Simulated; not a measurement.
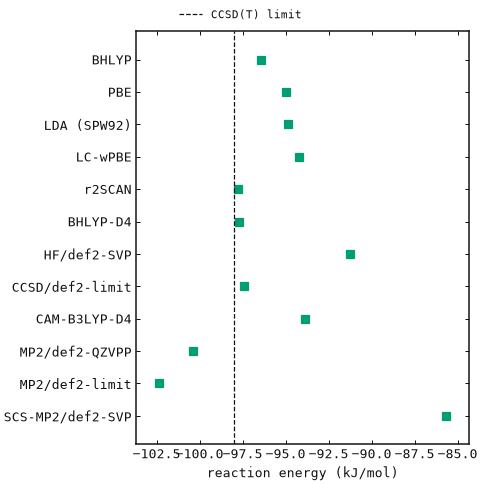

Electronic reaction energy of CH₅PSSi (P[SiH]1CS1) → CH₅PSSi (C[SiH]1PS1) (SMILES in brackets) at several levels (functionals in def2-TZVPP unless a basis is named), isolated molecules at PBE0-D4 triple-zeta geometries, minima by their frequencies, no zero-point or thermal terms. The line is frozen-core CCSD(T) at the basis limit (MP2 extrapolated from triple and quadruple zeta, plus CCSD(T) less MP2 in a smaller set). No dispersion term is added to BHLYP, PBE, LC-wPBE and r2SCAN. The distance of HF/def2-SVP, MP2/def2-QZVPP and SCS-MP2/def2-SVP to the limit includes basis error. The limit lies 4.6 kJ/mol from CCSD(T)/def2-TZVPP, so the line itself is uncertain by a part of that.

Question: Which level comes closest to the line (CCSD(T) limit), and which misses most?

Answer: Closest r2SCAN (−97.8 kJ/mol), against −98.0 kJ/mol; farthest SCS-MP2/def2-SVP (−85.7 kJ/mol).

Question: What do zero-point energy and temperature add?

Answer: Zero-point change 6.3 kJ/mol; at 298.15 K and 1 bar the CCSD(T) limit plus thermal terms gives an enthalpy of reaction of −91.8 and a free energy of −91.0 kJ/mol (harmonic PBE0-D4 modes, ideal gas).
